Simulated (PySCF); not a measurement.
Excited-state calculation, with input and output: C$_{3}$H$_{8}$FNSi

The run: excited-state calculation of C$_{3}$H$_{8}$FNSi. Method and program: TDDFT B97-2/6-311G**, vertical, gas phase, core orbitals frozen in the response (PySCF 2.14.0).

Some settings of this run were made unusual or wrong on purpose. The geometry comes from this level: GFN2-xTB.

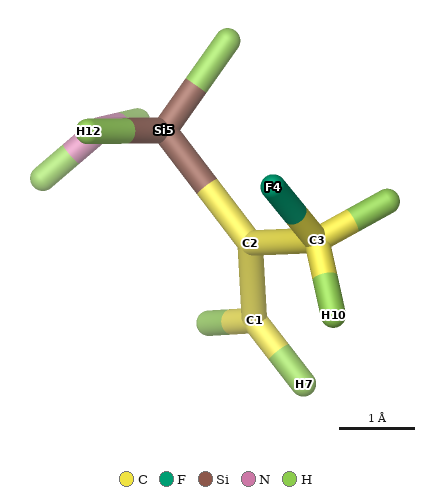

Fig. 1: The structure (stick view, seen at a tilt; atoms are numbered from 1 in the order of the input). Bond lengths as drawn: C–C 1.33 to 1.50 Å, C–F 1.38 Å, C–H 1.08 to 1.10 Å, C–Si 1.90 Å, H–N 1.01 Å, H–Si 1.46 Å and N–Si 1.72 Å.

**Outcome**

- outcome: converged
- total energy: −563.218088 hartree
- HOMO: −7.00 eV
- LUMO: −0.28 eV
- dipole moment: 2.77 D
- mean polarisability: 63.46 a.u.
- lowest singlet excitation: 5.67 eV
- hardware: 1 CPU thread, shared host
- wall time: 9.1 s
- peak memory: 0.64 GiB

**Diagnosis**

Some settings of this run were drawn to be unusual or wrong; see grid = 0. It converged; results that depend on the unusual settings are not reference values.

**Input file**
```
{"job": {"kind": "uv", "xc": "B97-2", "basis": "6-311G**", "nstates": 1, "ntriplets": 5, "tda": false, "grid": 0, "scf": {"max_cycle": 81}}, "charge": 0, "multiplicity": 1}
C     -0.644360     1.517480    -0.098070
C     -0.591703     0.193119    -0.091675
C     -1.827813    -0.603877    -0.380423
F     -1.798864    -1.821885     0.262135
Si     0.992068    -0.810483     0.242141
N      2.425138     0.135232     0.379617
H     -1.555868     2.067425    -0.285263
H      0.235849     2.113390     0.075919
H     -1.896010    -0.829294    -1.452626
H     -2.743132    -0.097096    -0.054458
H      1.210776    -1.684182    -0.911918
H      0.850275    -1.498124     1.521551
H      2.563256     0.700480     1.200865
H      2.779710     0.617341    -0.429962
```

The first line tells a small driver script what to run in PySCF; the rest is the geometry in Å.

Run as:
```bash
OMP_NUM_THREADS=1 python <driver script> task.json out
```

**Log**
```
final grid: 11992 points
cycle   1  E = -563.1334028825  dE =  5.033e-01  |g| = 6.690e-01  |ddm| = 2.838e+00
cycle   2  E = -563.0667285279  dE =  6.667e-02  |g| = 9.201e-01  |ddm| = 1.209e+00
cycle   3  E = -563.2164894074  dE = -1.498e-01  |g| = 8.250e-02  |ddm| = 7.488e-01
cycle   4  E = -563.2176526881  dE = -1.163e-03  |g| = 4.140e-02  |ddm| = 1.013e-01
cycle   5  E = -563.2180490655  dE = -3.964e-04  |g| = 1.259e-02  |ddm| = 4.040e-02
cycle   6  E = -563.2180831467  dE = -3.408e-05  |g| = 4.198e-03  |ddm| = 1.070e-02
cycle   7  E = -563.2180878115  dE = -4.665e-06  |g| = 6.311e-04  |ddm| = 3.927e-03
cycle   8  E = -563.2180878972  dE = -8.567e-08  |g| = 2.225e-04  |ddm| = 7.475e-04
cycle   9  E = -563.2180879059  dE = -8.716e-09  |g| = 5.629e-05  |ddm| = 1.996e-04
cycle  10  E = -563.2180879065  dE = -6.016e-10  |g| = 1.990e-05  |ddm| = 5.727e-05
converged SCF energy = -563.2180879065

Static polarisability (au): isotropic 63.457, principal 49.097 67.265 74.008

Singlet excitations
state   eV       nm        f      main configurations
  1   5.6706    218.6   0.00276   H->L 0.96

Triplet excitations (Tamm-Dancoff, eV): 4.3941 5.4275 6.2199 6.8616 7.0904
```

Hardware: one thread of Intel Xeon Platinum 8375C. The machine was shared with other jobs.
